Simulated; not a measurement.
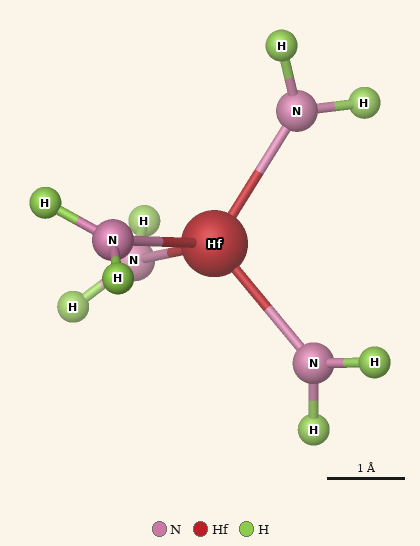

**Figure 1.** The structure as given in the input (ball-and-stick view, seen at a tilt). Sticks mark near contacts. Bond lengths as drawn: Hf–N 2.05 Å and H–N 1.01 Å.

Geometry relaxation, with input and output: HfN4H8 (charge +1) (part 1 of 2)

- system: HfN4H8, charge +1, multiplicity 2
- method: wB97X-V/def2-SVP, UKS, core potentials def2-SVP

The geometry comes from this level: PBE0-D4/def2-TZVP. Figures and captions count atoms from 1; the log counts them from 0 in places.

Input
```yaml
crystal:
  periodic: [false, false, false]
  atoms:
    - {symbol: "N", position_ang: [-1.892290, 0.539860, -0.567300]}
    - {symbol: Hf, position_ang: [0.000170, -0.000190, 0.000180]}
    - {symbol: N, position_ang: [-0.092830, -1.827950, 0.920030]}
    - {symbol: "N", position_ang: [1.218200, -0.104950, -1.643110]}
    - {symbol: N, position_ang: [0.766900, 1.394050, 1.289870]}
    - {symbol: H, position_ang: [-2.332080, 1.439560, -0.439190]}
    - {symbol: H, position_ang: [-2.571790, -0.096310, -0.961490]}
    - {symbol: H, position_ang: [-0.819050, -2.103730, 1.566890]}
    - {symbol: H, position_ang: [0.512350, -2.620290, 0.761180]}
    - {symbol: H, position_ang: [0.933270, -0.115740, -2.611560]}
    - {symbol: H, position_ang: [2.228090, -0.081500, -1.605960]}
    - {symbol: H, position_ang: [0.882860, 1.300200, 2.288380]}
    - {symbol: H, position_ang: [1.166170, 2.276990, 1.002090]}
basis:
  gaussian:
    orbitals: def2-SVP
total_charge: 1
magnetization:
  spin_polarized: true
  initial_magnetization: 1
hamiltonian:
  xc: {name: wB97X-V}
relax: {}
```

Run on 8 threads of Arm Neoverse V1, 24 GiB of memory available, shared host.

Launched with:
```bash
dft run molecule.yaml --threads 8 --pin off --max-ram 17400MiB --events-out events.jsonl --progress --plain --runs-dir runs
```

Log
```
The last accepted step is kept in runs//last_step.txt (removed where the run ends without a failure and the disk answers)
Functional definition: wB97X-V
  name "wB97X-V"
  parameter omega = 0.3/bohr
  parameter cx = 0.167
  parameter cx1 = 0.603
  parameter cx2 = 1.194
  parameter css0 = 0.556
  parameter css1 = -0.257
  parameter cos0 = 1.219
  parameter cos1 = -1.850
  parameter b = 6.0
  parameter c = 0.01
  exchange = spin_sum(e_x_unif_sr(omega)*poly(b97_u_x, 1 - cx, cx1, cx2)) + cx*exact_x_sr(omega) + exact_x_lr(omega)
  correlation = spin_sum(e_c_pw_same_spin*poly(b97_u_same, css0, css1))
      + integral(e_c_pw_opposite_spin*poly(b97_u_opposite, cos0, cos1)) + vv10(b, c)
1423 factors; integrals over basis functions are off by at most 4.4e-4 eV
377 factors; integrals over basis functions are off by at most 3.4e-6 eV
mean field evaluation 1: about -7367.0932 eV, gradient 6.6e1 eV
mean field evaluation 2: about -7366.6287 eV, gradient 6.6e1 eV
mean field evaluation 4: about -7384.9382 eV, gradient 3.2e0 eV
mean field evaluation 8: about -7385.0206 eV, gradient 2.6e-1 eV
mean field evaluation 16: about -7385.0744 eV, gradient 4.0e-2 eV
mean field evaluation 32: about -7384.6322 eV, gradient 6.7e0 eV
mean field -7385.07480800 eV, -271.3964934107 hartree, gradient 1.1e-6 eV, S^2 0.784282; 6 other end points of the search recorded, 0 dependent functions left out
the calculation of the forces begins
reference -7385.07480391 eV, -271.3964932601 hartree; 24, 23 occupied and 104, 105 virtual orbitals, 1423 factors
relax step   1: F+E_penalty+E_count = -7385.07480800 eV  Δ(F+E_penalty+E_count) = +0.000e0 eV  max|allowed force component| = 2.920e0 eV/Å  Δτ_max = 0.0000 Å  (244 SCF iters, accepted)
these checks for a lower state are left out or cut short: starts, cluster_reference, orbital_swaps, neighbouring_geometries, increment
1423 factors; integrals over basis functions are off by at most 5.2e-4 eV
377 factors; integrals over basis functions are off by at most 3.3e-6 eV
mean field evaluation 64: about -7385.3014 eV, gradient 2.2e-5 eV
mean field -7385.30138454 eV, -271.4048199448 hartree, gradient 2.2e-5 eV, S^2 0.792379; 0 other end points of the search recorded, 0 dependent functions left out
[... from here on the field's lines of each further geometry are left out, up to the last ...]
relax step   2: F+E_penalty+E_count = -7385.30138454 eV  Δ(F+E_penalty+E_count) = -2.266e-1 eV  max|allowed force component| = 1.577e0 eV/Å  Δτ_max = 0.1949 Å  (69 SCF iters, accepted)
relax step   3: F+E_penalty+E_count = -7385.49846955 eV  Δ(F+E_penalty+E_count) = -1.971e-1 eV  max|allowed force component| = 1.454e0 eV/Å  Δτ_max = 0.1949 Å  (67 SCF iters, accepted)
relax step   4: F+E_penalty+E_count = -7385.62991479 eV  Δ(F+E_penalty+E_count) = -1.314e-1 eV  max|allowed force component| = 1.031e0 eV/Å  Δτ_max = 0.1950 Å  (61 SCF iters, accepted)
relax step   5: F+E_penalty+E_count = -7385.73111191 eV  Δ(F+E_penalty+E_count) = -1.012e-1 eV  max|allowed force component| = 6.893e-1 eV/Å  Δτ_max = 0.1325 Å  (60 SCF iters, accepted)
relax step   6: F+E_penalty+E_count = -7385.82380525 eV  Δ(F+E_penalty+E_count) = -9.269e-2 eV  max|allowed force component| = 5.560e-1 eV/Å  Δτ_max = 0.1949 Å  (65 SCF iters, accepted)
relax step   7: F+E_penalty+E_count = -7385.85093728 eV  Δ(F+E_penalty+E_count) = -2.713e-2 eV  max|allowed force component| = 4.325e-1 eV/Å  Δτ_max = 0.0469 Å  (49 SCF iters, accepted)
relax step   8: F+E_penalty+E_count = -7385.90710191 eV  Δ(F+E_penalty+E_count) = -5.616e-2 eV  max|allowed force component| = 5.243e-1 eV/Å  Δτ_max = 0.1965 Å  (52 SCF iters, accepted)
relax step   9: F+E_penalty+E_count = -7385.92820632 eV  Δ(F+E_penalty+E_count) = -2.110e-2 eV  max|allowed force component| = 5.166e-1 eV/Å  Δτ_max = 0.1380 Å  (45 SCF iters, accepted)
relax step  10: F+E_penalty+E_count = -7385.93430631 eV  Δ(F+E_penalty+E_count) = -6.100e-3 eV  max|allowed force component| = 9.025e-1 eV/Å  Δτ_max = 0.1999 Å  (44 SCF iters, accepted)
relax step  11: F+E_penalty+E_count = -7385.94471588 eV  Δ(F+E_penalty+E_count) = -1.041e-2 eV  max|allowed force component| = 1.633e-1 eV/Å  Δτ_max = 0.1215 Å  (44 SCF iters, accepted)
relax step  12: F+E_penalty+E_count = -7385.95039661 eV  Δ(F+E_penalty+E_count) = -5.681e-3 eV  max|allowed force component| = 2.075e-1 eV/Å  Δτ_max = 0.0906 Å  (49 SCF iters, accepted)
relax step  13: F+E_penalty+E_count = -7385.94736251 eV  Δ(F+E_penalty+E_count) = +3.034e-3 eV  max|allowed force component| = 2.380e-1 eV/Å  Δτ_max = 0.1548 Å  (49 SCF iters, rejected (line search))
relax step  14: F+E_penalty+E_count = -7385.95809005 eV  Δ(F+E_penalty+E_count) = -7.693e-3 eV  max|allowed force component| = 8.651e-2 eV/Å  Δτ_max = 0.0774 Å  (44 SCF iters, accepted)
relax step  15: F+E_penalty+E_count = -7385.95939370 eV  Δ(F+E_penalty+E_count) = -1.304e-3 eV  max|allowed force component| = 1.888e-1 eV/Å  Δτ_max = 0.0975 Å  (46 SCF iters, accepted)
relax step  16: F+E_penalty+E_count = -7385.95852408 eV  Δ(F+E_penalty+E_count) = +8.696e-4 eV  max|allowed force component| = 2.288e-1 eV/Å  Δτ_max = 0.0459 Å  (45 SCF iters, rejected (line search))
relax step  17: F+E_penalty+E_count = -7385.96207036 eV  Δ(F+E_penalty+E_count) = -2.677e-3 eV  max|allowed force component| = 2.963e-2 eV/Å  Δτ_max = 0.0223 Å  (47 SCF iters, accepted)
relax step  18: F+E_penalty+E_count = -7385.96183104 eV  Δ(F+E_penalty+E_count) = +2.393e-4 eV  max|allowed force component| = 5.740e-2 eV/Å  Δτ_max = 0.0749 Å  (48 SCF iters, rejected (line search))
relax step  19: F+E_penalty+E_count = -7385.96290809 eV  Δ(F+E_penalty+E_count) = -8.377e-4 eV  max|allowed force component| = 2.780e-2 eV/Å  Δτ_max = 0.0358 Å  (45 SCF iters, accepted)
relax step  20: F+E_penalty+E_count = -7385.96330800 eV  Δ(F+E_penalty+E_count) = -3.999e-4 eV  max|allowed force component| = 4.201e-2 eV/Å  Δτ_max = 0.0366 Å  (46 SCF iters, accepted)
relax step  21: F+E_penalty+E_count = -7385.96376250 eV  Δ(F+E_penalty+E_count) = -4.545e-4 eV  max|allowed force component| = 3.725e-2 eV/Å  Δτ_max = 0.0274 Å  (49 SCF iters, accepted)
relax step  22: F+E_penalty+E_count = -7385.96435030 eV  Δ(F+E_penalty+E_count) = -5.878e-4 eV  max|allowed force component| = 7.348e-2 eV/Å  Δτ_max = 0.0782 Å  (47 SCF iters, accepted)
relax step  23: F+E_penalty+E_count = -7385.96453715 eV  Δ(F+E_penalty+E_count) = -1.869e-4 eV  max|allowed force component| = 8.592e-2 eV/Å  Δτ_max = 0.0148 Å  (48 SCF iters, accepted)
relax step  24: F+E_penalty+E_count = -7385.96479257 eV  Δ(F+E_penalty+E_count) = -2.554e-4 eV  max|allowed force component| = 6.804e-2 eV/Å  Δτ_max = 0.0337 Å  (47 SCF iters, accepted)
relax step  25: F+E_penalty+E_count = -7385.96509644 eV  Δ(F+E_penalty+E_count) = -3.039e-4 eV  max|allowed force component| = 6.813e-3 eV/Å  Δτ_max = 0.0059 Å  (46 SCF iters, accepted)
the calculation of the forces begins
reference -7385.96510684 eV, -271.4292112893 hartree; 24, 23 occupied and 104, 105 virtual orbitals, 1423 factors
relax step  26: F+E_penalty+E_count = -7385.96511084 eV  Δ(F+E_penalty+E_count) = -1.440e-5 eV  max|allowed force component| = 9.905e-3 eV/Å  Δτ_max = 0.0111 Å  (50 SCF iters, accepted)
1423 factors; integrals over basis functions are off by at most 7.3e-4 eV
377 factors; integrals over basis functions are off by at most 4.3e-6 eV
mean field evaluation 256: about -7385.9651 eV, gradient 9.7e-4 eV
```

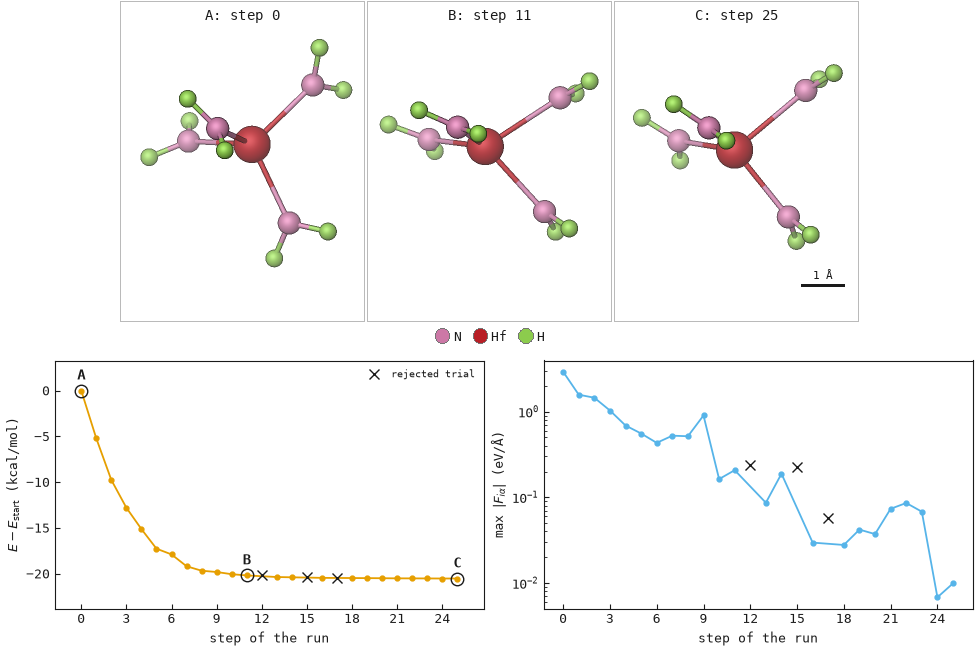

**Figure 2.** Frames of the relaxation (ball-and-stick view, seen at a tilt) above the curves, on which the letters mark them (the first geometry is step 0 here and step 1 in the log).

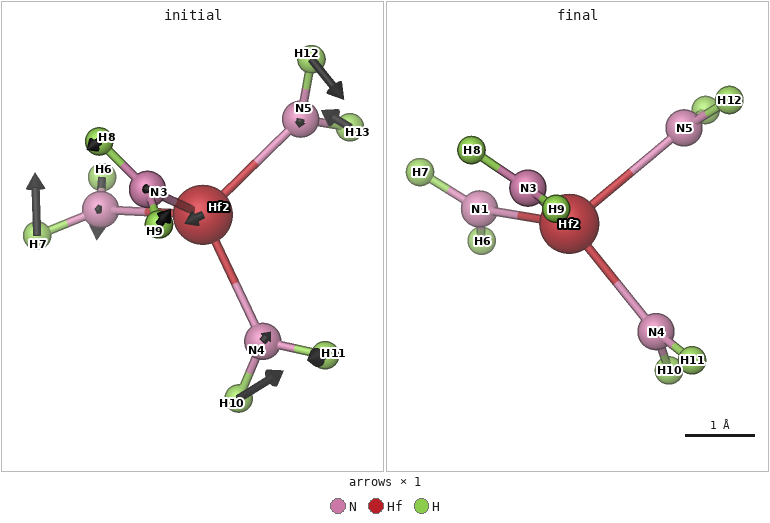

**Figure 3.** Before (left) and after (right) the relaxation, at one scale (ball-and-stick view, seen at a tilt). The black arrows give the displacements, at true length. Over 25 geometry steps the energy falls by 20.5 kcal/mol. Largest force component: 2.9 eV/Å at the start, 0.0099 eV/Å at the end. The line search rejected the trial steps at points 12, 15, 17 (counted from 0) and went back. The largest moves after the best rigid fit, 0.94 Å, are those of H6 and H7. By element the largest moves are H 0.94 Å, Hf 0.31 Å, N 0.19 Å. Distances before and after: Hf2–N5 2.048 → 2.241 Å, Hf2–N3 2.048 → 2.008 Å, Hf2–N4 2.048 → 2.027 Å, N5–H12 1.010 → 1.030 Å. Among the angles that change: N4–Hf2–N5 108.5° → 90.3°, N1–Hf2–N3 108.5° → 117.4°, N1–Hf2–N4 109.9° → 116.6°. (Atoms are counted from 1 in the order of the input.)

```
mean field -7385.96511084 eV, -271.4292114366 hartree, gradient 1.3e-5 eV, S^2 0.761386; 1 other end points of the search recorded, 0 dependent functions left out
the calculation of the forces begins
reference -7385.96510684 eV, -271.4292112893 hartree; 24, 23 occupied and 104, 105 virtual orbitals, 1423 factors
Total energy: -7385.96510684 eV, -271.4292112893 hartree
Atom 0 at    -1.987317     0.532262    -0.586224 Å, force     0.008165    -0.002254     0.001478 eV/Å
Atom 1 at    -0.181281    -0.216202    -0.127012 Å, force    -0.000574    -0.000570     0.003528 eV/Å
Atom 2 at    -0.128264    -1.917961     0.938126 Å, force     0.004390     0.008308    -0.008715 eV/Å
Atom 3 at     1.283309     0.035997    -1.505448 Å, force    -0.002417    -0.001062     0.002456 eV/Å
Atom 4 at     0.773236     1.326788     1.187635 Å, force    -0.000149     0.007291     0.003903 eV/Å
Atom 5 at    -2.199445     1.198061    -1.333524 Å, force    -0.002036     0.000453     0.000132 eV/Å
Atom 6 at    -2.881495     0.264683    -0.166874 Å, force    -0.002629     0.000363    -0.000811 eV/Å
Atom 7 at    -0.906027    -2.340071     1.451713 Å, force    -0.002017    -0.002417     0.002793 eV/Å
Atom 8 at     0.659057    -2.567575     1.008743 Å, force    -0.002082    -0.000519     0.002395 eV/Å
Atom 9 at     1.267685     0.677346    -2.303471 Å, force    -0.000263     0.000384    -0.000778 eV/Å
Atom 10 at     2.155575    -0.496161    -1.571882 Å, force     0.001635    -0.000106    -0.001288 eV/Å
Atom 11 at     1.524002     1.158304     1.872815 Å, force    -0.004041     0.000034    -0.004568 eV/Å
Atom 12 at     0.620936     2.344529     1.135414 Å, force     0.002018    -0.009905    -0.000527 eV/Å
Dipole moment:     0.392322     0.512272     0.344661 e Å
```

Trajectory as extended XYZ (Å, eV, eV/Å), 17 of the 26 frames kept, from step=1 to step=26
```
13
Properties=species:S:1:pos:R:3:forces:R:3 step=1 energy=-7385.07481
N    -1.8923    0.5399   -0.5673    1.5165  -0.3512   0.3475
Hf    0.0002   -0.0002    0.0002   -2.9204  -1.9082   0.4880
N    -0.0928   -1.8279    0.9200    0.1776   1.4502  -0.6401
N     1.2182   -0.1050   -1.6431    0.4669   0.4205  -0.2104
N     0.7669    1.3941    1.2899    0.6186   0.2868   0.0448
H    -2.3321    1.4396   -0.4392   -0.2621   0.4850   0.0049
H    -2.5718   -0.0963   -0.9615   -0.3768  -0.3180  -0.1346
H    -0.8190   -2.1037    1.5669   -0.3923  -0.1793   0.2718
H     0.5123   -2.6203    0.7612    0.3309  -0.4399  -0.0226
H     0.9333   -0.1157   -2.6116   -0.1397   0.0456  -0.8028
H     2.2281   -0.0815   -1.6060    0.7852  -0.3400  -0.0841
H     0.8829    1.3002    2.2884    0.1787  -0.0135   0.7983
H     1.1662    2.2770    1.0021    0.0169   0.8620  -0.0608
13
Properties=species:S:1:pos:R:3:forces:R:3 step=3 energy=-7385.49847
N    -1.9149    0.5184   -0.5653   -0.0068   0.0418   0.0133
Hf   -0.0866   -0.0574    0.0135    0.0303  -0.0367  -0.0926
N    -0.1193   -1.8388    0.9272    0.0354  -0.0190  -0.0095
N     1.2528   -0.0764   -1.6383    0.1526   0.2788  -1.1372
N     0.8048    1.4126    1.2731    0.6349   0.2894   1.1053
H    -2.3199    1.4572   -0.5186   -0.0135  -0.0743  -0.1046
H    -2.6366   -0.1243   -0.8993   -0.0919   0.0371   0.0562
H    -0.8825   -2.1583    1.5279   -0.0169  -0.1047  -0.0351
H     0.5515   -2.6055    0.8284   -0.0463   0.0349   0.1095
H     1.0194    0.1215   -2.6583    0.3640  -0.1215   1.4292
H     2.2541   -0.3516   -1.6114   -0.5087  -0.0229  -0.0209
H     1.1384    1.2852    2.2775   -0.3206   0.1400  -1.4538
H     0.9388    2.4173    1.0437   -0.2122  -0.4429   0.1402
13
Properties=species:S:1:pos:R:3:forces:R:3 step=4 energy=-7385.62992
N    -1.9261    0.5102   -0.5668   -0.0568   0.1375  -0.0067
Hf   -0.0966   -0.0644    0.0144   -0.0431  -0.0883  -0.0775
N    -0.1295   -1.8452    0.9323    0.0916  -0.0877   0.0052
N     1.2629   -0.0539   -1.6147    0.6203  -0.0195  -0.6555
N     0.8234    1.4101    1.2465    0.4213   0.7365   0.5580
H    -2.3032    1.4637   -0.6022    0.0065  -0.1903  -0.0891
H    -2.6717   -0.1388   -0.8367   -0.0200   0.1054   0.0688
H    -0.9226   -2.1929    1.4799    0.0658  -0.0702  -0.0725
H     0.5832   -2.5819    0.8987   -0.1313   0.0865   0.1073
H     1.0794    0.2949   -2.5921    0.3247  -0.2777   1.0314
H     2.2138   -0.5059   -1.6080   -0.9499   0.4305  -0.1016
H     1.3002    1.2558    2.1744   -0.3681   0.2340  -1.0253
H     0.7869    2.4483    1.0742    0.0390  -0.9968   0.2576
```

Time and hardware: the run behind this (13 atoms in its input) took 3.1 min on 8 threads of Arm Neoverse V1. The machine was shared with other jobs. The program was a development build.
